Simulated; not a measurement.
This input was run:

```
crystal:
  lattice:
    - [4.0593010103, 0.0, 0.0]
    - [-2.0296505051, 5.3229986671, 0.0]
    - [0.0, 0.0, 23.7990655468]
  atoms:
    - { symbol: Si, position: [0.4317355211, 0.8634710422, 0.3151384236] }
    - { symbol: Cm, position: [0.7180826253, 0.4361652506, 0.3336245813], spin: 7.07 }
    - { symbol: Si, position: [0.0044297295, 0.008859459, 0.3521107389] }
    - { symbol: Si, position: [0.1498181464, 0.2996362927, 0.4260553694] }
    - { symbol: Cm, position: [0.4361652506, 0.8723305012, 0.4445415271], spin: 7.07 }
    - { symbol: Si, position: [0.7225123548, 0.4450247096, 0.4630276847] }
    - { symbol: Si, position: [0.8679007717, 0.7358015433, 0.5369723153] }
    - { symbol: Cm, position: [0.1542478759, 0.3084957518, 0.5554584729], spin: 7.07 }
    - { symbol: Si, position: [0.4405949801, 0.8811899602, 0.5739446306] }
    - { symbol: Si, position: [0.585983397, 0.1719667939, 0.6478892611] }
    - { symbol: Cm, position: [0.8723305012, 0.7446610024, 0.6663754187], spin: 7.07 }
    - { symbol: Si, position: [0.1586776054, 0.3173552108, 0.6848615764] }
basis:
  ecutwfc: 420
kpoints:
  mp_grid: { grid: [9, 7, 1] }
hamiltonian:
  xc: pbe
scf:
  occupations: { method: gaussian, width: 0.1 }
  lower_state_search: "off"
output:
  forces: true
  eigenvalues: true
  populations: true
  write_density: true
  write_potential: true
  elf: true
  volumetric_format: npy
magnetization:
  spin_polarized: true
relax:
  adjacent_minimum: "off"
  f_tol: 0.02
  max_steps: 60
efield:
  axis: 3
  dipole_correction: true
  ramp_width: 0.04
checkpoint:
  read: start.run
  write: ck
  compress: false
  write_wavefunctions: false
  write_every: 100000
```

Command:
```bash
dft run input.yaml --threads 4 --pin off --max-ram 10240MiB --backend cpu --events-out ev --progress --plain --runs-dir out
```

What does the potential across the slab give for the work function?

The work function is 4.02 eV, the same on both faces. The two vacuum levels agree, so the slab has no net dipole along its normal. The outermost atoms are 8.9 Å apart, which leaves 14.9 Å of vacuum in a cell 23.8 Å high.

The run may have settled in a state above the lowest, so this need not be the ground state. Spin-orbit coupling is left out, which matters for Cm.

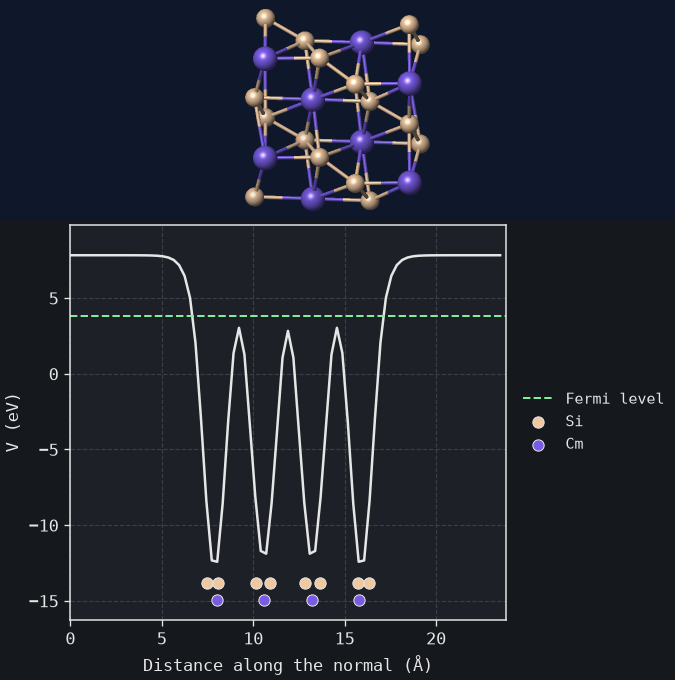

Plane-averaged electrostatic potential energy of an electron across the slab; circles at the bottom mark the heights of the atoms (positions after relaxation). The structure is drawn too.

The PBE relaxation behind this (12 atoms in its input) took 6.4 min (wall time) on 4 threads of Intel Xeon 6975P-C (Granite Rapids), with a peak memory of 2.6 GiB. The host was shared, so the time is rough. The program was a development build.
